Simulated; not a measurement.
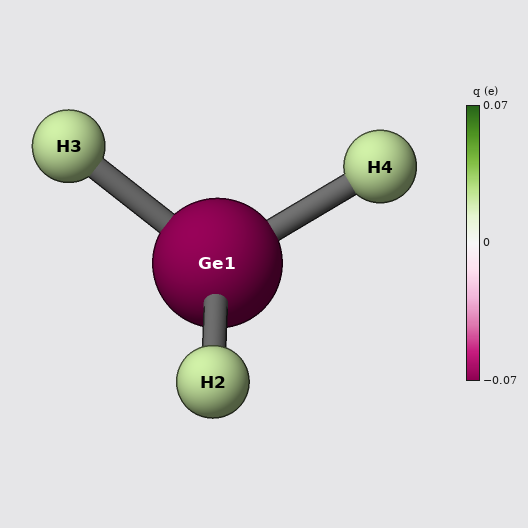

Atoms are coloured by their Mulliken charges. Charge 0, doublet. Computed geometry: PBE0-D4/def2-TZVP optimisation. Properties computed with UKS PBE0-D4/def2-TZVP.

Give the Mulliken charges atom by atom.

```csv
atom,value (e)
Ge1,−0.07
H2,0.02
H3,0.02
H4,0.02
```

Mulliken values depend strongly on the basis set and can even reverse the polarity of a bond.

The PBE0-D4/def2-TZVP vibrational analysis behind this (4 atoms in its input) took 6.5 s of wall time on 4 threads of Arm Neoverse V2. The host was shared with other jobs. The program was a development build.
